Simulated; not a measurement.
# Metal on semiconductor: SiC/AlN/TiB2, part 2 of 6

Wanted: barrier heights, local density of states and T(E) for SiC/AlN/TiB2. The semiconductor is SiC zinc blende(111), undoped, with its far face capped by hydrogen, and the metal is TiB2 AlB2(0001), with AlN zinc blende(111) between them (whole bilayers). After relaxation the nearest pair at the metal is B–Al at 2.63 Å, at a slant. The common net has a side of 3.097 Å, which strains the semiconductor by +0.0 %, the layer between by -0.5 % and the metal by +2.2 %, against typed lattice constants near PBE's. The first steps treat the bulk crystals alone.

PBE DFT, plane waves, PAW files (the session's first sound run).

So far. Step 2 (Layer spacing of the electrode, 6 atoms, electrode SiC …): Little changed from the start: no atom moved by 0.005 Å and no cell edge by 0.1 %.

### Step 3. Layer spacing of the electrode, 3 atoms, electrode TiB2 AlB2(0001)

System of this step: TiB2. It takes space group P6/mmm (No. 191, hexagonal). The conventional cell has a = 3.097 Å, b = 3.097 Å, c = 3.180 Å, α = 90.00°, β = 90.00°, γ = 120.00°. Nearest to Ti lie 12 B at 2.39 Å. Nearest to B lie 3 B at 1.79 Å and 6 Ti at 2.39 Å. Farther neighbours are not listed.

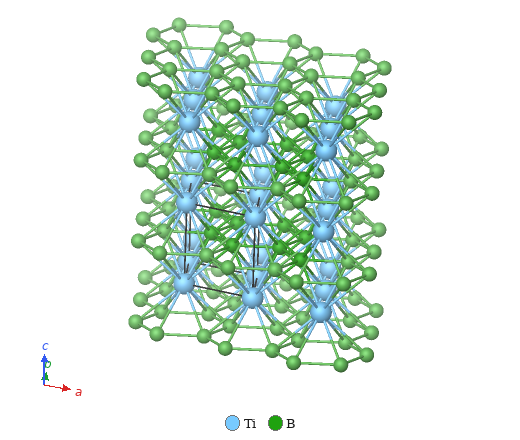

The cell of this step (titanium blue, boron green). 2×2×2 cells are drawn. Some periodic images of atoms are drawn too.

The electrode is held to the junction's net and relaxed along the normal; its spacing is used for the ideal lead layers.

Input file input.yaml:

```yaml
crystal:
  lattice:
    - [3.097, 0.0, 0.0]
    - [-1.5485, 2.6820806755, 0.0]
    - [0.0, 0.0, 3.1800042904]
  atoms:
    - { symbol: Ti, position: [0.0, 0.0, 0.0] }
    - { symbol: B, position: [0.3333333333, 0.6666666667, 0.5] }
    - { symbol: B, position: [0.6666666667, 0.3333333333, 0.5] }
kpoints:
  mp_grid: { grid: [12, 12, 10] }
scf:
  occupations: { method: fermi_dirac, width: 0.1 }
  max_iter: 150
hamiltonian:
  xc: pbe
relax:
  f_tol: 0.01
  max_steps: 40
  cell: { fix: [a, b, angles] }
```

On the command line:

```sh
> dft run input.yaml --threads 4 --pin off --max-ram 16384MiB --backend cpu --events-out ev --progress --plain --runs-dir out
```

Numbers of over 12 decimals in the logs are rounded to 6 here.

Log:

```text
[...]
Crystal: 3 atoms, lattice volume = 26.414 Å³
Basis set: ecut = 420 eV, 527 PW (Γ), exchange–correlation on 48×48×48 points (8 copies of the dense FFT grid, shifted against one another)
Bands: 13, of which v1, the nominal top of the filled ones, is band 9 counted from 1 (8 counted from 0)
Symmetry: 24 space group operations
[...]
k-points: 114 of 1440
[...]
SCF iter   1: F=—  HF=-2814.653807 eV  |F-HF|=—  |Δ(HF+E_count)|=         —  Δρ=3.23e-3  dr2=2.31e-3  ethr=1.77e-3  ⟨swp⟩=4.4  Hψ=7238  notcnv=0
[...]
SCF iter   6: F=-2814.653053 eV  HF=-2814.653053 eV  |F-HF|=1.50e-11  |Δ(HF+E_count)|=  4.91e-11  Δρ=4.37e-7  dr2=4.33e-11  ethr=5.88e-12  ⟨swp⟩=1.1  Hψ=4374  notcnv=0
SCF 1 converged in 6 iterations: F = -2814.653053 eV  dr2 = 4.33e-11
[...]
relax step   1: F+E_penalty+E_count = -2814.65305295 eV  Δ(F+E_penalty+E_count) = +0.000e0 eV  max|allowed force component| = 1.110e-16 eV/Å  Δτ_max = 0.0000 Å  P = -7.940 GPa  Ω = 26.414 Å³  fix = [a, b, alpha, beta, gamma]  reactions: a -12.831, b -12.831 GPa  (6 SCF iters, dr2 threshold 1.00e-7 eV, accepted)
Crystal: 3 atoms, lattice volume = 26.536 Å³
[...]
SCF iter   6: F=-2814.653548 eV  HF=-2814.653548 eV  |F-HF|=0.00e0  |Δ(HF+E_count)|=  2.73e-12  Δρ=8.47e-8  dr2=1.42e-12  ethr=1.00e-12  ⟨swp⟩=1.0  Hψ=3619  notcnv=0
SCF 2 converged in 6 iterations: F = -2814.653548 eV  dr2 = 1.42e-12
relax step   2: F+E_penalty+E_count = -2814.65354829 eV  Δ(F+E_penalty+E_count) = -4.953e-4 eV  max|allowed force component| = 3.516e-16 eV/Å  Δτ_max = 0.0000 Å  P = -8.854 GPa  Ω = 26.536 Å³  energy of the carried Pulay correction = -1.520e-4 eV  fix = [a, b, alpha, beta, gamma]  reactions: a -13.217, b -13.217 GPa  (6 SCF iters, dr2 threshold 3.00e-7 eV, accepted)
Crystal: 3 atoms, lattice volume = 26.528 Å³
[...]
SCF iter   7: F=-2814.653562 eV  HF=-2814.653562 eV  |F-HF|=9.09e-13  |Δ(HF+E_count)|=  1.36e-12  Δρ=6.36e-10  dr2=9.24e-17  ethr=1.00e-12  ⟨swp⟩=1.0  Hψ=3420  notcnv=0
SCF 3 converged in 7 iterations: F = -2814.653562 eV  dr2 = 9.24e-17
relax step   3: F+E_penalty+E_count = -2814.65356154 eV  Δ(F+E_penalty+E_count) = -1.325e-5 eV  max|allowed force component| = 3.562e-16 eV/Å  Δτ_max = 0.0000 Å  P = -8.795 GPa  Ω = 26.528 Å³  energy of the carried Pulay correction = -1.420e-4 eV  fix = [a, b, alpha, beta, gamma]  reactions: a -13.192, b -13.192 GPa  (7 SCF iters, dr2 threshold 4.21e-8 eV, accepted)
[...]
SCF iter   7: F=-2814.653713 eV  HF=-2814.653713 eV  |F-HF|=4.55e-13  |Δ(HF+E_count)|=  4.55e-13  Δρ=1.20e-9  dr2=2.02e-16  ethr=1.00e-12  ⟨swp⟩=1.4  Hψ=3497  notcnv=0
SCF 4 converged in 7 iterations: F = -2814.653713 eV  dr2 = 2.02e-16
relax step   4: F+E_penalty+E_count = -2814.65371326 eV  Δ(F+E_penalty+E_count) = -1.517e-4 eV  max|allowed force component| = 3.562e-16 eV/Å  Δτ_max = 0.0000 Å  P = -8.788 GPa  Ω = 26.528 Å³  fix = [a, b, alpha, beta, gamma]  reactions: a -13.188, b -13.188 GPa  stress off target by 1.10e-2 GPa on what of the cell is left free  SCF on the basis re-selected at this cell (its energy is not comparable with the rows above)  (7 SCF iters)
basis re-selected at this cell: Δ(F+E_penalty+E_count) = -1.517e-4 eV, ΔP = +0.007 GPa vs the last step (what re-selecting the basis moved, of the pressure what is left beyond the Pulay correction that the steps carried, after the strain that the cell walked since its last selection, with what the two solves' SCF thresholds leave and, on support functions, any second-order correction that the steps lacked; it is no m [...]
SCF converged after 7 iterations
Free energy (F): -2814.653713 eV
[...]
Internal energy: -2814.640394 eV  (E = F + TS)
E sigma→0 (E₀):  -2814.647053 eV
Entropy (-TS):   -0.013320 eV (-4.440 meV/atom)
Fermi energy:    14.639261 eV
[...]
--- Stress (GPa, compression-positive) ---
      -13.187956      -0.000000      -0.000000
       -0.000000     -13.187956      -0.000000
       -0.000000      -0.000000       0.010956
  P = ⅓ Tr σ = -8.7883 GPa (-87.883 kbar)
--- Relaxed structure (3 steps of the walk, 3 accepted, 1 SCFs on fresh bases) ---
[...]
cell:  # Å, volume = 26.5280 Å³
    - [3.097000, 0, 0]
    - [-1.548500, 2.682081, 0]
    - [0, 0, 3.193683]
  atoms:
    - { symbol: Ti, position: [0, 0, 0.0] }
    - { symbol: B, position: [0.333333, 0.666667, 0.5] }
    - { symbol: B, position: [0.666667, 0.333333, 0.5] }
```

The job ended after 2.8 s (4 threads of Arm Neoverse V1, shared host; peak memory 0.35 GiB; 9.8 s of CPU time).

The steps of the relaxation:

| step | energy less that of the first step (eV) | largest force component (eV/Å) | pressure (GPa) | volume (Å³) |
| --- | --- | --- | --- | --- |
| 1 | 0.0000 | 0.0000 | -7.94 | 26.41 |
| 2 | -0.0005 | 0.0000 | -8.85 | 26.54 |
| 3 | -0.0005 | 0.0000 | -8.80 | 26.53 |
| 4* | -0.0007 | 0.0000 | -8.79 | 26.53 |

Relaxation steps marked * repeat the geometry before them on a plane-wave basis chosen anew for their cell, so energy and pressure can jump there.

The run keeps the 24 symmetry operations that it works with, so distortions that break them were not tested.

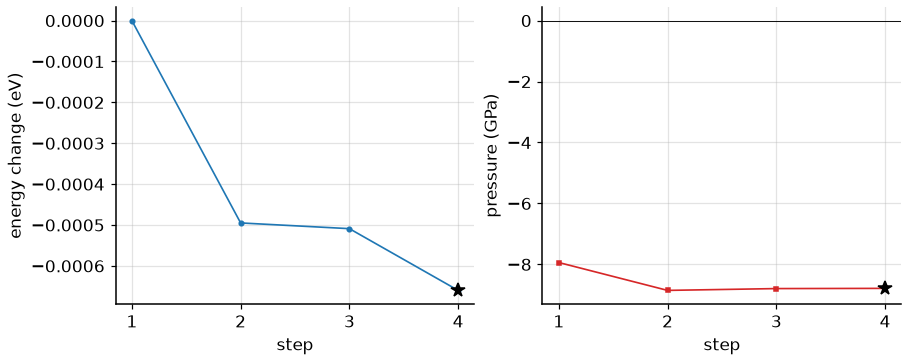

Energy and pressure along the relaxation. Stars mark steps on a basis chosen anew.

| conventional cell, symmetrised | before | after | change |
| --- | --- | --- | --- |
| a (Å) | 3.097 | 3.097 | -0.0 % |
| b (Å) | 3.097 | 3.097 | -0.0 % |
| c (Å) | 3.180 | 3.194 | +0.4 % |
| volume (Å³/atom) | 8.80 | 8.84 | +0.4 % |

Final coordinates:

```xyz
3
Lattice="3.0970 0.0000 0.0000 -1.5485 2.6821 0.0000 0.0000 0.0000 3.1937" Properties=species:S:1:pos:R:3 pbc="T T T"
Ti    0.0000    0.0000    0.0000
B     0.0000    1.7881    1.5968
B     1.5485    0.8940    1.5968
```

This step gave:

| Quantity | Value |
| --- | --- |
| free energy | -2814.6537 eV |
| Fermi energy | 14.64 eV |
| pressure | -8.788 GPa |

The cell grew by 0.4 % in volume.

(Continued in part 3 of 6.)

[Logs are printed without paths, hosts, clocks, repeated set-up lines and the standing remarks that a program may print on its own settings, such as how far it seeks lower states.]

[Hosts, paths, dates, database ids (printed as entryN), source tags and the programs' standing remarks are cut or masked in the printed files.]
